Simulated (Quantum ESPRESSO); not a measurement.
# Carriers in SiC (4H polytype, cell built by hand), part 2 of 6

Wanted: the gap, valleys, effective masses and constant-relaxation-time transport of SiC (4H polytype, cell built by hand).

Quantum ESPRESSO 7.5; DFT PBEsol, scalar-relativistic, plane waves, GBRV ultrasoft pseudopotentials.

So far, gap on the ground-state mesh (eV): step 2 (a first look on a coarse mesh) 2.11.

### Step 3. Relaxing the structure

Gaps and masses hang on the geometry, which is therefore relaxed at this level first.

File relax.in:

```
&CONTROL
  calculation   = 'vc-relax'
  prefix        = 'x'
  outdir        = './tmp'
  pseudo_dir    = './pseudo'
  tprnfor       = .true.
  tstress       = .true.
  forc_conv_thr = 2.0d-05
  etot_conv_thr = 1.0d-07
  nstep         = 40
/
&SYSTEM
  ibrav       = 0
  nat         = 8
  ntyp        = 2
  ecutwfc     = 45.0
  ecutrho     = 270.0
  occupations = 'fixed'
  nbnd        = 18
/
&ELECTRONS
  conv_thr         = 1.0d-11
  mixing_beta      = 0.7
  electron_maxstep = 100
/
&IONS
/
&CELL
  press_conv_thr = 0.1
/
ATOMIC_SPECIES
 Si     28.0850  Si.upf
 C      12.0110  C.upf
CELL_PARAMETERS angstrom
     3.081000000    0.000000000    0.000000000
    -1.540500000    2.668224000    0.000000000
     0.000000000    0.000000000   10.062504000
ATOMIC_POSITIONS crystal
 Si     0.666667000   0.333333000   0.000000000
 Si     0.000000000   0.000000000   0.250000000
 Si     0.333333000   0.666667000   0.500000000
 Si     0.000000000   0.000000000   0.750000000
 C      0.666667000   0.333333000   0.187500000
 C      0.000000000   0.000000000   0.437500000
 C      0.333333000   0.666667000   0.687500000
 C      0.000000000   0.000000000   0.937500000
K_POINTS automatic
 9 9 4 0 0 0
```

The run is started by

```
$ OMP_NUM_THREADS=1 mpirun -n 4 pw.x -nk 4 -in relax.in > relax.out
```

What it wrote:

```text
[banner, memory and clock lines left out]
Program PWSCF v.7.5

     Message from routine setup:
     using ibrav=0 with symmetry is DISCOURAGED, use correct ibrav instead

     G-vector sticks info

     bravais-lattice index     =            0
     lattice parameter (alat)  =       5.8222  a.u.
     unit-cell volume          =     558.2345 (a.u.)^3
     number of atoms/cell      =            8
     number of atomic types    =            2
     number of electrons       =        32.00
     number of Kohn-Sham states=           18
     kinetic-energy cutoff     =      45.0000  Ry
     charge density cutoff     =     270.0000  Ry
     scf convergence threshold =      1.0E-11
     mixing beta               =       0.7000
     number of iterations used =            8  plain     mixing
     energy convergence thresh.=      1.0E-07
     force convergence thresh. =      2.0E-05
     press convergence thresh. =      1.0E-01
     Exchange-correlation= SLA  PW   PSX  PSC
                           (   1   4  10   8   0   0   0)
     nstep                     =           40

     celldm(1)=   5.822246  celldm(2)=   0.000000  celldm(3)=   0.000000
     celldm(4)=   0.000000  celldm(5)=   0.000000  celldm(6)=   0.000000

     crystal axes: (cart. coord. in units of alat)
               a(1) = (   1.000000   0.000000   0.000000 )
               a(2) = (  -0.500000   0.866025   0.000000 )
               a(3) = (   0.000000   0.000000   3.265986 )

     reciprocal axes: (cart. coord. in units 2 pi/alat)
               b(1) = (  1.000000  0.577350 -0.000000 )
               b(2) = (  0.000000  1.154701  0.000000 )
               b(3) = (  0.000000 -0.000000  0.306186 )

     PseudoPot. # 1 for Si read from file:
     ./pseudo/Si.upf
     Pseudo is Ultrasoft + core correction, Zval =  4.0
     Using radial grid of  899 points,  6 beta functions with:
                l(1) =   0
                l(2) =   0
                l(3) =   1
                l(4) =   1
                l(5) =   2
                l(6) =   2
     Q(r) pseudized with  8 coefficients,  rinner =    0.900   0.900   0.900
                                                       0.900   0.900

     PseudoPot. # 2 for C  read from file:
     ./pseudo/C.upf
     Pseudo is Ultrasoft + core correction, Zval =  4.0
     Using radial grid of  721 points,  4 beta functions with:
                l(1) =   0
                l(2) =   0
                l(3) =   1
                l(4) =   1
     Q(r) pseudized with  8 coefficients,  rinner =    1.100   1.100   1.100

     atomic species   valence    mass     pseudopotential
     Si                4.00    28.08500     Si( 1.00)
     C                 4.00    12.01100     C ( 1.00)

     12 Sym. Ops. (no inversion) found ( 6 have fractional translation)

   Cartesian axes

     site n.     atom                  positions (alat units)
         1        Si     tau(   1) = (   0.5000005   0.2886748   0.0000000  )
         2        Si     tau(   2) = (   0.0000000   0.0000000   0.8164966  )
         3        Si     tau(   3) = (  -0.0000005   0.5773505   1.6329932  )
         4        Si     tau(   4) = (   0.0000000   0.0000000   2.4494898  )
         5        C      tau(   5) = (   0.5000005   0.2886748   0.6123724  )
         6        C      tau(   6) = (   0.0000000   0.0000000   1.4288690  )
         7        C      tau(   7) = (  -0.0000005   0.5773505   2.2453656  )
         8        C      tau(   8) = (   0.0000000   0.0000000   3.0618622  )

     number of k points=    36
                       cart. coord. in units 2pi/alat
        k(    1) = (   0.0000000   0.0000000   0.0000000), wk =   0.0061728
        k(    2) = (   0.0000000   0.0000000   0.0765466), wk =   0.0123457
        k(    3) = (   0.0000000   0.0000000  -0.1530931), wk =   0.0061728
        k(    4) = (   0.0000000   0.1283001   0.0000000), wk =   0.0370370
        k(    5) = (   0.0000000   0.1283001   0.0765466), wk =   0.0740741
        k(    6) = (   0.0000000   0.1283001  -0.1530931), wk =   0.0370370
        k(    7) = (   0.0000000   0.2566001   0.0000000), wk =   0.0370370
        k(    8) = (   0.0000000   0.2566001   0.0765466), wk =   0.0740741
        k(    9) = (   0.0000000   0.2566001  -0.1530931), wk =   0.0370370
        k(   10) = (   0.0000000   0.3849002   0.0000000), wk =   0.0370370
        k(   11) = (   0.0000000   0.3849002   0.0765466), wk =   0.0740741
        k(   12) = (   0.0000000   0.3849002  -0.1530931), wk =   0.0370370
        k(   13) = (   0.0000000   0.5132003   0.0000000), wk =   0.0370370
        k(   14) = (   0.0000000   0.5132003   0.0765466), wk =   0.0740741
        k(   15) = (   0.0000000   0.5132003  -0.1530931), wk =   0.0370370
        k(   16) = (   0.1111111   0.1924501   0.0000000), wk =   0.0370370
[...]
Dense  grid:    41871 G-vectors     FFT dimensions: (  32,  32, 100)

     Smooth grid:    22797 G-vectors     FFT dimensions: (  25,  25,  90)

     Initial potential from superposition of free atoms

     starting charge      31.9972, renormalised to      32.0000
     Starting wfcs are   32 randomized atomic wfcs

     per-process dynamical memory:    43.8 Mb

     Self-consistent Calculation

     iteration #  1     ecut=    45.00 Ry     beta= 0.70
     Davidson diagonalization with overlap
     ethr =  1.00E-02,  avg # of iterations =  2.6

     total energy              =     -83.69891490 Ry
     estimated scf accuracy    <       1.67932850 Ry

     iteration #  2     ecut=    45.00 Ry     beta= 0.70
     Davidson diagonalization with overlap
     ethr =  5.25E-03,  avg # of iterations =  2.0

     total energy              =     -84.22959041 Ry
     estimated scf accuracy    <       0.51193135 Ry

     iteration #  3     ecut=    45.00 Ry     beta= 0.70
     Davidson diagonalization with overlap
     ethr =  1.60E-03,  avg # of iterations =  2.0

     total energy              =     -84.29085352 Ry
     estimated scf accuracy    <       0.01153028 Ry

     iteration #  4     ecut=    45.00 Ry     beta= 0.70
     Davidson diagonalization with overlap
     ethr =  3.60E-05,  avg # of iterations =  5.8

     total energy              =     -84.29638745 Ry
     estimated scf accuracy    <       0.00663219 Ry

     iteration #  5     ecut=    45.00 Ry     beta= 0.70
     Davidson diagonalization with overlap
     ethr =  2.07E-05,  avg # of iterations =  1.2

     total energy              =     -84.29557681 Ry
     estimated scf accuracy    <       0.00192660 Ry

     iteration #  6     ecut=    45.00 Ry     beta= 0.70
     Davidson diagonalization with overlap
     ethr =  6.02E-06,  avg # of iterations =  2.4

[...]
k(   31) = (   0.2224563   0.5137408  -0.0000000), wk =   0.0740741
        k(   32) = (   0.2224563   0.5137408   0.0764520), wk =   0.1481481
        k(   33) = (   0.2224563   0.5137408  -0.1529040), wk =   0.0740741
        k(   34) = (   0.3336844   0.5779584  -0.0000000), wk =   0.0123457
        k(   35) = (   0.3336844   0.5779584   0.0764520), wk =   0.0246914
        k(   36) = (   0.3336844   0.5779584  -0.1529040), wk =   0.0123457

     Dense  grid:    41835 G-vectors     FFT dimensions: (  32,  32, 100)

     Smooth grid:    22773 G-vectors     FFT dimensions: (  25,  25,  90)

     Initial potential from superposition of free atoms

     starting charge      31.9972, renormalised to      32.0000
     Starting wfcs are   32 randomized atomic wfcs

     per-process dynamical memory:    65.8 Mb

     Self-consistent Calculation

[...]
c_bands:  1 eigenvalues not converged
     c_bands:  1 eigenvalues not converged
     c_bands:  1 eigenvalues not converged
     c_bands:  1 eigenvalues not converged
[...]
total energy              =     -84.29638026 Ry
[...]
iteration #  9     ecut=    45.00 Ry     beta= 0.70
     Davidson diagonalization with overlap
     ethr =  1.18E-10,  avg # of iterations =  6.7

     total energy              =     -84.29638038 Ry
     estimated scf accuracy    <       0.00000010 Ry

     iteration # 10     ecut=    45.00 Ry     beta= 0.70
     Davidson diagonalization with overlap
     ethr =  1.18E-10,  avg # of iterations =  2.0

     total energy              =     -84.29638038 Ry
     estimated scf accuracy    <       0.00000001 Ry

     iteration # 11     ecut=    45.00 Ry     beta= 0.70
     Davidson diagonalization with overlap
     ethr =  3.84E-11,  avg # of iterations =  2.2

     total energy              =     -84.29638038 Ry
     estimated scf accuracy    <          8.9E-10 Ry

     iteration # 12     ecut=    45.00 Ry     beta= 0.70
     Davidson diagonalization with overlap
     ethr =  2.79E-12,  avg # of iterations =  2.2

     total energy              =     -84.29638038 Ry
     estimated scf accuracy    <          6.7E-11 Ry

     iteration # 13     ecut=    45.00 Ry     beta= 0.70
     Davidson diagonalization with overlap
     ethr =  2.10E-13,  avg # of iterations =  2.9

     total energy              =     -84.29638038 Ry
     estimated scf accuracy    <          1.2E-11 Ry

     iteration # 14     ecut=    45.00 Ry     beta= 0.70
     Davidson diagonalization with overlap
     ethr =  1.00E-13,  avg # of iterations =  1.2

     total energy              =     -84.29638038 Ry
     estimated scf accuracy    <          1.1E-12 Ry

     iteration # 15     ecut=    45.00 Ry     beta= 0.70
     Davidson diagonalization with overlap
     ethr =  1.00E-13,  avg # of iterations =  1.0

     total energy              =     -84.29638038 Ry
     estimated scf accuracy    <          1.2E-13 Ry

     iteration # 16     ecut=    45.00 Ry     beta= 0.70
     Davidson diagonalization with overlap
     ethr =  1.00E-13,  avg # of iterations =  1.0

     End of self-consistent calculation

          k = 0.0000 0.0000 0.0000 (  2837 PWs)   bands (ev):

[...]
k =-0.0000-0.0000 0.0765 (  2843 PWs)   bands (ev):

[...]
k =-0.0000 0.1284-0.0000 (  2839 PWs)   bands (ev):

[...]
k =-0.0000 0.1284 0.0765 (  2841 PWs)   bands (ev):

[...]
k =-0.0000 0.1284-0.1529 (  2830 PWs)   bands (ev):

[...]
k =-0.0000 0.2569-0.0000 (  2849 PWs)   bands (ev):

[...]
k =-0.0000 0.2569 0.0765 (  2837 PWs)   bands (ev):

[...]
k =-0.0000 0.2569-0.1529 (  2832 PWs)   bands (ev):

[...]
k =-0.0000 0.3853-0.0000 (  2859 PWs)   bands (ev):

[...]
k =-0.0000 0.3853 0.0765 (  2846 PWs)   bands (ev):

[...]
k =-0.0000 0.3853-0.1529 (  2842 PWs)   bands (ev):

[...]
k =-0.0000 0.5137-0.0000 (  2852 PWs)   bands (ev):

[...]
k =-0.0000 0.5137 0.0765 (  2845 PWs)   bands (ev):

[...]
k =-0.0000 0.5137-0.1529 (  2840 PWs)   bands (ev):

[...]
k = 0.1112 0.1927 0.0765 (  2837 PWs)   bands (ev):

[...]
k = 0.1112 0.3211 0.0765 (  2846 PWs)   bands (ev):

[...]
k = 0.1112 0.4495 0.0765 (  2847 PWs)   bands (ev):

[...]
k = 0.1112 0.5780-0.0000 (  2846 PWs)   bands (ev):

[...]
k = 0.1112 0.5780 0.0765 (  2851 PWs)   bands (ev):

[...]
k = 0.1112 0.5780-0.1529 (  2866 PWs)   bands (ev):

[...]
k = 0.2225 0.3853-0.0000 (  2840 PWs)   bands (ev):

[...]
k = 0.2225 0.3853 0.0765 (  2844 PWs)   bands (ev):

[...]
13.4532  13.9734

          k = 0.2225 0.3853-0.1529 (  2846 PWs)   bands (ev):

[...]
13.6887  13.6887

          k = 0.2225 0.5137-0.0000 (  2836 PWs)   bands (ev):

[...]
12.9037  13.6682

          k = 0.2225 0.5137 0.0765 (  2841 PWs)   bands (ev):

[...]
12.9388  13.2072

          k = 0.2225 0.5137-0.1529 (  2844 PWs)   bands (ev):

    -2.1737  -2.1737  -1.0634  -1.0634   1.8589   1.8589   2.5894   2.5894
     4.2832   4.2832   5.2411   5.2411   6.1574   6.1574   7.4917   7.4917
    12.9433  12.9433

          k = 0.3337 0.5780-0.0000 (  2856 PWs)   bands (ev):

    -1.5129  -1.2979  -1.2979  -1.2061   1.7742   2.1780   2.1780   3.2283
     3.2283   3.3102   5.0691   5.0691   5.4532   6.5823   6.5823   7.8073
    13.3475  13.3475

          k = 0.3337 0.5780 0.0765 (  2841 PWs)   bands (ev):

    -1.4745  -1.2974  -1.2974  -1.2592   1.9465   2.1229   2.1229   2.9790
     3.4201   3.4201   4.7595   4.7596   5.8786   6.8164   6.8164   7.4799
    12.9187  12.9187

          k = 0.3337 0.5780-0.1529 (  2820 PWs)   bands (ev):

    -1.3740  -1.3740  -1.2968  -1.2968   2.0763   2.0763   2.4016   2.4016
     3.6859   3.6859   4.4076   4.4076   6.7120   6.7120   7.0141   7.0141
    12.6052  12.6052

     highest occupied, lowest unoccupied level (ev):     9.4863   11.7194

!    total energy              =     -84.29638038 Ry
     estimated scf accuracy    <          6.6E-14 Ry

     The total energy is the sum of the following terms:
     one-electron contribution =      22.37565646 Ry
     hartree contribution      =       9.23600577 Ry
     xc contribution           =     -32.20421597 Ry
     ewald contribution        =     -83.70382664 Ry

     convergence has been achieved in  16 iterations

     Forces acting on atoms (cartesian axes, Ry/au):

     atom    1 type  1   force =     0.00000000    0.00000000   -0.00000360
     atom    2 type  1   force =     0.00000000    0.00000000   -0.00000070
     atom    3 type  1   force =    -0.00000000   -0.00000000   -0.00000360
     atom    4 type  1   force =     0.00000000   -0.00000000   -0.00000070
     atom    5 type  2   force =    -0.00000000    0.00000000    0.00000255
     atom    6 type  2   force =    -0.00000000   -0.00000000    0.00000176
     atom    7 type  2   force =    -0.00000000   -0.00000000    0.00000255
     atom    8 type  2   force =    -0.00000000   -0.00000000    0.00000176

     Total force =     0.000007     Total SCF correction =     0.000000

     Computing stress (Cartesian axis) and pressure

          total   stress  (Ry/bohr**3)                   (kbar)     P=       -0.00
  -0.00000002  -0.00000000   0.00000000           -0.00       -0.00        0.00
   0.00000000  -0.00000002   0.00000000            0.00       -0.00        0.00
   0.00000000   0.00000000  -0.00000000            0.00        0.00       -0.00

     XML data file, charge density, pseudopotentials, collected wavefunctions
```

It took 53 s on 4 MPI ranks of Arm Neoverse V2, shared host; peak memory 0.11 GiB.

Relaxation path:

```csv
step,energy less that of the first step (eV),largest force (eV/Å),volume (Å³)
1,0.0000,0.1686,82.72
2,-0.0015,0.0474,82.64
3,-0.0016,0.0137,82.65
4,-0.0017,0.0004,82.65
5,-0.0017,0.0001,82.65
6,-0.0016,0.0001,82.65
```

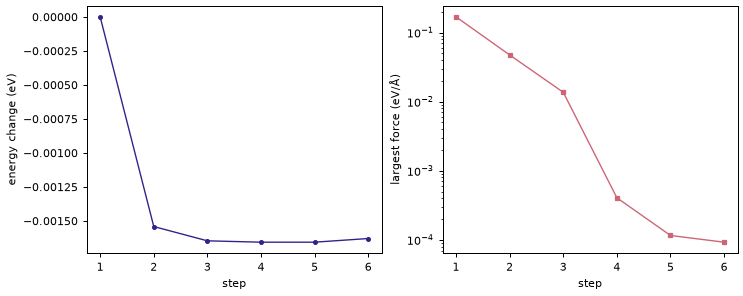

Energy and largest force along the relaxation.

```csv
"conventional cell, symmetrised",before,after,change
a (Å),3.081,3.078,-0.1 %
b (Å),3.081,3.078,-0.1 %
c (Å),10.063,10.075,+0.1 %
volume (Å³/atom),10.34,10.33,-0.1 %
```

The relaxed structure:

```cif
data_structure
_symmetry_space_group_name_H-M 'P 1'
_symmetry_Int_Tables_number 1
_cell_length_a 3.0778
_cell_length_b 3.0778
_cell_length_c 10.0749
_cell_angle_alpha 90.000
_cell_angle_beta 90.000
_cell_angle_gamma 120.000
_cell_volume 82.65
loop_
_atom_site_label
_atom_site_type_symbol
_atom_site_fract_x
_atom_site_fract_y
_atom_site_fract_z
_atom_site_occupancy
Si1 Si 0.66667 0.33333 0.99991 1
Si2 Si 0.00000 0.00000 0.24984 1
Si3 Si 0.33333 0.66667 0.49991 1
Si4 Si 0.00000 0.00000 0.74984 1
C5 C 0.66667 0.33333 0.18794 1
C6 C 0.00000 0.00000 0.43730 1
C7 C 0.33333 0.66667 0.68794 1
C8 C 0.00000 0.00000 0.93730 1
```

This step gave:

```
free energy                  : -1146.9107 eV
energy per atom              : -143.3638 eV
volume per atom              : 10.33 Å³
pressure                     : 0 GPa
gap on the ground-state mesh : 2.233 eV
```

The relaxation ends with a largest force of 9.3e-5 eV/Å.

[end of part 2 of 6]

[Launcher and loader lines and one remark on files are left out of these logs.]

[Logs are printed without paths, hosts, clocks, repeated set-up lines and the standing remarks that a program may print on its own settings, such as how far it seeks lower states.]

[Hosts, paths, dates, database ids (printed as entryN), source tags and the programs' standing remarks are cut or masked in the printed files.]
